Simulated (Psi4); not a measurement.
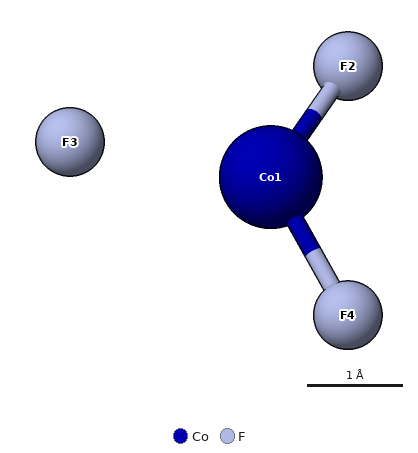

**Figure 1.** The input geometry (ball-and-stick view, seen at a tilt; atoms are numbered from 1 in the order of the input). Sticks mark near contacts.

# Single-point calculation, with input and output: CoF3 (part 1 of 2)

- system: CoF3, multiplicity 5
- method: OMP2/def2-SVP, UHF (Psi4 1.11)

A bond length was changed on purpose from its optimised value. The run did not end well.

**Input (cof3_ase.py)**
```python
import numpy as np
from ase.calculators.psi4 import Psi4
from ase import Atoms

mol = Atoms(['Co', 'F', 'F', 'F'], positions=[
    [0.252573, -0.453767, 0.005066],
    [1.981003, -0.480097, 0.018226],
    [-0.840310, 1.510340, -0.017190],
    [-0.636687, -1.936187, 0.009306],
])
calc = Psi4(atoms=mol, method='omp2', basis='def2-SVP', memory='1600MB', num_threads=1, charge=0, multiplicity=5, label='cof3', reference='uhf')
calc.psi4.set_options({'puream': True, 'e_convergence': 1e-09, 'd_convergence': 1e-08, 'scf_type': 'pk', 'num_frozen_docc': 8, 'maxiter': 200})
mol.calc = calc

print(f'energy: {mol.get_potential_energy():.6f} eV')
```

Run on 1 thread of Intel Xeon (Granite Rapids), 128 GiB of memory available, shared host.

Command:
```bash
python cof3_ase.py
```

**The program's output**
```
=> Loading Basis Set <=

    Name: DEF2-SVP
    Role: ORBITAL
    Keyword: BASIS

         ---------------------------------------------------------
                                   SCF
                              UHF Reference
                        1 Threads,   1525 MiB Core
         ---------------------------------------------------------

  ==> Geometry <==

    Molecular point group: c1
    Full point group: C1

    Geometry (in Angstrom), charge = 0, multiplicity = 5:

       Center              X                  Y                   Z               Mass
    ------------   -----------------  -----------------  -----------------  -----------------
         CO           0.041578609767    -0.074624126504     0.000795803640    58.933194290000
         F            1.770008609767    -0.100954126504     0.013955803640    18.998403162730
         F           -1.051304390233     1.889482873496    -0.021460196360    18.998403162730
         F           -0.847681390233    -1.557044126504     0.005035803640    18.998403162730

  Running in c1 symmetry.

  Rotational constants: A =      0.19778  B =      0.13654  C =      0.08078 [cm^-1]
  Rotational constants: A =   5929.42857  B =   4093.43300  C =   2421.63563 [MHz]
  Nuclear repulsion =  245.116940442068938

  Charge       = 0
  Multiplicity = 5
  Electrons    = 54
  Nalpha       = 29
  Nbeta        = 25

  ==> Algorithm <==

  SCF Algorithm Type is PK.
  DIIS enabled.
  MOM disabled.
  Fractional occupation disabled.
  Guess Type is SAD.
  Energy threshold   = 1.00e-09
  Density threshold  = 1.00e-08
  Integral threshold = 1.00e-12

  ==> Primary Basis <==

  Basis Set: DEF2-SVP
    Blend: DEF2-SVP
    Number of shells: 29
    Number of basis functions: 73
    Number of Cartesian functions: 81
    Spherical Harmonics?: true
    Max angular momentum: 3

  ==> Integral Setup <==

  Using in-core PK algorithm.
   Calculation information:
      Number of atoms:                   4
      Number of AO shells:              29
      Number of primitives:             65
      Number of atomic orbitals:        81
      Number of basis functions:        73

      Integral cutoff                 1.00e-12
      Number of threads:                 1

  Performing in-core PK
  Using 7298102 doubles for integral storage.
  We computed 76073 shell quartets total.
  Whereas there are 94830 unique shell quartets.

  ==> DiskJK: Disk-Based J/K Matrices <==

    J tasked:                  Yes
    K tasked:                  Yes
    wK tasked:                  No
    Memory [MiB]:             1144
    Schwarz Cutoff:          1E-12

  Minimum eigenvalue in the overlap matrix is 4.5463999102E-02.
  Reciprocal condition number of the overlap matrix is 1.5788717519E-02.
    Using symmetric orthogonalization.

  ==> Pre-Iterations <==

  SCF Guess: Superposition of Atomic Densities via on-the-fly atomic UHF (no occupation information).

   -------------------------
    Irrep   Nso     Nmo
   -------------------------
     A         73      73
   -------------------------
    Total      73      73
   -------------------------

  ==> Iterations <==

                        Total Energy        Delta E     RMS |[F,P]|

   @UHF iter SAD: -1675.92624135071242   -1.67593e+03   0.00000e+00
   @UHF iter   1: -1673.53846479333538    2.38778e+00   4.41992e-02 DIIS/ADIIS
   @UHF iter   2: -1652.62938827445919    2.09091e+01   8.31392e-02 DIIS/ADIIS
   @UHF iter   3: -1676.42588002503703   -2.37965e+01   3.72507e-02 DIIS/ADIIS
   @UHF iter   4: -1678.89949536499512   -2.47362e+00   1.20298e-02 DIIS/ADIIS
   @UHF iter   5: -1679.18463998116863   -2.85145e-01   4.69632e-03 DIIS/ADIIS
   @UHF iter   6: -1679.22412385103212   -3.94839e-02   2.33446e-03 DIIS/ADIIS
   @UHF iter   7: -1679.24351250113182   -1.93887e-02   6.01301e-04 DIIS/ADIIS
   @UHF iter   8: -1679.24669908630267   -3.18659e-03   2.96233e-04 DIIS/ADIIS
   @UHF iter   9: -1679.24779843934357   -1.09935e-03   2.02299e-04 DIIS/ADIIS
   @UHF iter  10: -1679.24851924894983   -7.20810e-04   1.45302e-04 DIIS/ADIIS
   @UHF iter  11: -1679.24890398347247   -3.84735e-04   1.25576e-04 DIIS/ADIIS
   @UHF iter  12: -1679.24953743277433   -6.33449e-04   9.65893e-05 DIIS
   @UHF iter  13: -1679.25011218893542   -5.74756e-04   5.76626e-05 DIIS
   @UHF iter  14: -1679.25027031189825   -1.58123e-04   2.91611e-05 DIIS
   @UHF iter  15: -1679.25030780698376   -3.74951e-05   1.53670e-05 DIIS
   @UHF iter  16: -1679.25031297048599   -5.16350e-06   9.85111e-06 DIIS
   @UHF iter  17: -1679.25031489971684   -1.92923e-06   8.39729e-06 DIIS
   @UHF iter  18: -1679.25031843300962   -3.53329e-06   4.62644e-06 DIIS
   @UHF iter  19: -1679.25031979072810   -1.35772e-06   1.69101e-06 DIIS
   @UHF iter  20: -1679.25031989035483   -9.96267e-08   7.00946e-07 DIIS
   @UHF iter  21: -1679.25031989396211   -3.60728e-09   3.63946e-07 DIIS
   @UHF iter  22: -1679.25031989501963   -1.05751e-09   1.31129e-07 DIIS
   @UHF iter  23: -1679.25031989517606   -1.56433e-10   4.11196e-08 DIIS
   @UHF iter  24: -1679.25031989520903   -3.29692e-11   1.71496e-08 DIIS
   @UHF iter  25: -1679.25031989521312   -4.09273e-12   8.30995e-09 DIIS
  Energy and wave function converged.

  ==> Post-Iterations <==

   @Spin Contamination Metric:   2.394389207E-02
   @S^2 Expected:                6.000000000E+00
   @S^2 Observed:                6.023943892E+00
   @S   Expected:                2.000000000E+00
   @S   Observed:                2.000000000E+00

    Orbital Energies [Eh]
    ---------------------

    Alpha Occupied:

       1A   -283.459091     2A    -35.342176     3A    -30.621696
       4A    -30.605131     5A    -30.584638     6A    -26.313124
       7A    -26.313102     8A    -26.198150     9A     -5.054209
      10A     -3.606684    11A     -3.568772    12A     -3.529728
      13A     -1.583324    14A     -1.579102    15A     -1.422404
      16A     -1.125273    17A     -1.122587    18A     -1.114476
      19A     -1.095770    20A     -1.041061    21A     -0.724273
      22A     -0.694610    23A     -0.688839    24A     -0.683622
      25A     -0.674412    26A     -0.667991    27A     -0.559025
      28A     -0.550127    29A     -0.549714

    Alpha Virtual:

      30A      0.015647    31A      0.113362    32A      0.161394
      33A      0.275081    34A      0.276703    35A      1.035044
      36A      1.044042    37A      1.065229    38A      1.219069
      39A      1.239807    40A      1.451544    41A      1.477899
      42A      1.487661    43A      1.517878    44A      1.522597
      45A      1.534128    46A      1.556956    47A      1.579236
      48A      1.596678    49A      1.902685    50A      1.932514
      51A      1.997635    52A      3.393371    53A      3.413721
      54A      3.417843    55A      3.419970    56A      3.420193
      57A      3.449227    58A      3.450711    59A      3.496611
      60A      3.536834    61A      3.545580    62A      3.547533
      63A      3.559405    64A      3.559539    65A      3.569999
      66A      3.635240    67A      4.782801    68A      4.788933
      69A      4.802251    70A      4.826840    71A      4.838407
      72A      4.881200    73A      4.948911

    Beta Occupied:

       1A   -283.457278     2A    -35.201457     3A    -30.469208
       4A    -30.464404     5A    -30.464069     6A    -26.300937
       7A    -26.300913     8A    -26.188805     9A     -4.690035
      10A     -3.161894    11A     -3.125149    12A     -3.103705
      13A     -1.548002    14A     -1.540428    15A     -1.393748
      16A     -0.893245    17A     -0.696913    18A     -0.691551
      19A     -0.662566    20A     -0.660344    21A     -0.658975
      22A     -0.642037    23A     -0.538626    24A     -0.536715
      25A     -0.504091

    Beta Virtual:

      26A     -0.044471    27A     -0.019720    28A     -0.004350
      29A      0.011786    30A      0.038117    31A      0.125930
      32A      0.188383    33A      0.311863    34A      0.318514
      35A      1.128846    36A      1.205275    37A      1.207718
      38A      1.298547    39A      1.313111    40A      1.470357
      41A      1.508413    42A      1.513397    43A      1.537467
      44A      1.558944    45A      1.559327    46A      1.573989
      47A      1.623005    48A      1.671051    49A      1.923578
      50A      1.970177    51A      2.019742    52A      3.410384
      53A      3.430953    54A      3.432385    55A      3.434603
      56A      3.434953    57A      3.467336    58A      3.469623
      59A      3.515446    60A      3.558161    61A      3.564025
      62A      3.564175    63A      3.565131    64A      3.566407
      65A      3.594013    66A      3.660954    67A      4.997360
      68A      5.024533    69A      5.058201    70A      5.079095
      71A      5.087315    72A      5.092369    73A      5.200675

    Final Occupation by Irrep:
              A
    DOCC [    25 ]
    SOCC [     4 ]
    NA   [    29 ]
    NB   [    25 ]

  @UHF Final Energy: -1679.25031989521312

   => Energetics <=

    Nuclear Repulsion Energy =            245.1169404420689375
    One-Electron Energy =               -2813.7663203432125556
    Two-Electron Energy =                 889.3990600059305507
    Total Energy =                      -1679.2503198952131243

  UHF NO Occupations:
  HONO-2 :   27  A 1.0000000
  HONO-1 :   28  A 1.0000000
  HONO-0 :   29  A 1.0000000
  LUNO+0 :   30  A 0.0064334
  LUNO+1 :   31  A 0.0012380
  LUNO+2 :   32  A 0.0010743
  LUNO+3 :   33  A 0.0009566

Computation Completed

Properties will be evaluated at   0.000000,   0.000000,   0.000000 [a0]

Properties computed using the SCF density matrix

 Multipole Moments:

 ------------------------------------------------------------------------------------
     Multipole            Electronic (a.u.)      Nuclear  (a.u.)        Total (a.u.)
 ------------------------------------------------------------------------------------

 L = 1.  Multiply by 2.5417464519 to convert [e a0] to [Debye]
 Dipole X            :          0.5147625           -0.0721348            0.4426277
 Dipole Y            :         -0.9242596            0.1294655           -0.7947942
 Dipole Z            :          0.0100431           -0.0013806            0.0086625
 Magnitude           :                                                    0.9097759

 ------------------------------------------------------------------------------------

	total time  =          1 seconds =       0.02 minutes
  Constructing Basis Sets for DFOCC...

   => Loading Basis Set <=

    Name: (DEF2-SVP AUX)
    Role: JKFIT
    Keyword: DF_BASIS_SCF

   => Loading Basis Set <=
```

Timing: the Psi4 run behind this (4 atoms in its input) lasted 61 s of wall time on one thread of Intel Xeon 6975P-C (Granite Rapids). The machine was shared with other jobs, which can slow a run.
